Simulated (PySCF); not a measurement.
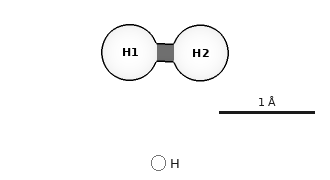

Fig. 1: The input geometry (ball-and-stick view, seen on its broad side; atoms are numbered from 1 in the order of the input).

# Run report: H₂, frequency calculation

H₂, computed with RKS PBE0-D4/def2-TZVP, density fitting (PySCF 2.14.0).

The geometry comes from this level: PBE0-D4/def2-TZVP.

Input
```python
import json, numpy as np
from pyscf import gto, scf, dft, mp, cc
EV, BOHR = 27.211386245988, 0.529177210903
mol = gto.M(atom="""
H 1.874171 -1.950332 1.404053
H 1.666036 -1.300492 1.102455
""", basis="def2-tzvp", charge=0, spin=0, max_memory=8670, verbose=0)
def mean_field(mol, dm=None):
    mf = dft.RKS(mol, xc="pbe0").density_fit()
    mf.conv_tol = 1e-9; mf.grids.level = 4
    mf.kernel(dm0=dm)
    if not mf.converged: mf = mf.newton().run(mf.mo_coeff, mf.mo_occ)
    assert mf.converged
    return mf
def d4(mol):
    from pyscf.dispersion.dftd4 import DFTD4Dispersion
    real = gto.M(atom=[(mol.atom_pure_symbol(i), mol.atom_coord(i)) for i in range(2)], unit='B', charge=mol.charge, spin=None, basis='def2-svp', verbose=0)
    r = DFTD4Dispersion(real, xc="pbe0", atm=True).get_dispersion(grad=True); return r["energy"], r["gradient"]
def energy_and_gradient(mol, dm=None):
    mf = mean_field(mol, dm); e, g = d4(mol)
    return mf, (mf.e_tot + e) * EV, (mf.nuc_grad_method().kernel()[:2] + g) * EV / BOHR
out = {}
from pyscf.hessian import thermo
mf = mean_field(mol); n = mol.natm; h = mf.Hessian().kernel(); x0 = mol.atom_coords()
for i in range(n):
    for a in range(3):
        g = []
        for s in (1, -1):
            x = x0.copy(); x[i, a] += s * 0.005; g.append(d4(mol.set_geom_(x, unit='B', inplace=False))[1])
        h[i, :, a, :] += (g[0] - g[1]) / 0.01
for i in range(n): h[i, i] -= h[i].sum(0)  # translational sum rule: the analytic Hessian lacks the grid's response
w = thermo.harmonic_analysis(mol, h, imaginary_freq=False)['freq_wavenumber']; r = w[w > 0] * 1.239842e-4; T = [298.15, 498.15, 698.15, 898.15]
print("Vibrations: " + " ".join(f"{a:.2f}" for a in w) + f" cm⁻¹, zero-point energy {r.sum() / 2:.6f} eV")
A = [r.sum() / 2 + 8.617333e-5 * t * np.log(1 - np.exp(-r / 8.617333e-5 / t)).sum() for t in T]
out.update(energy=(mf.e_tot + d4(mol)[0]) * EV, converged=True, hessian=(h.transpose(0, 2, 1, 3).reshape(3 * n, -1) * EV / BOHR**2).round(5).tolist(), temperatures=T, free_energy=A)
out['s2'] = mf.spin_square()[0]; out['nelec'] = mol.nelec
print(f"Total energy {out['energy']:.6f} eV, <S^2> {out['s2']:.4f}")
json.dump(out, open("out.json", "w"), default=float)
```

Launch command:
```bash
OMP_NUM_THREADS=4 python run.py
```

What the program printed
```
Vibrations: 4411.41 cm⁻¹, zero-point energy 0.273473 eV
Total energy -31.790800 eV, <S^2> 0.0000
```

Summary

| quantity | value |
| --- | --- |
| outcome | converged |
| total energy | −31.7908 eV |
| hardware | 4 threads of Arm Neoverse V2, 23 GiB of memory available, shared host |
| wall time | 0.9 s (CPU time 1.3 s) |
| peak memory | 0.19 GiB |
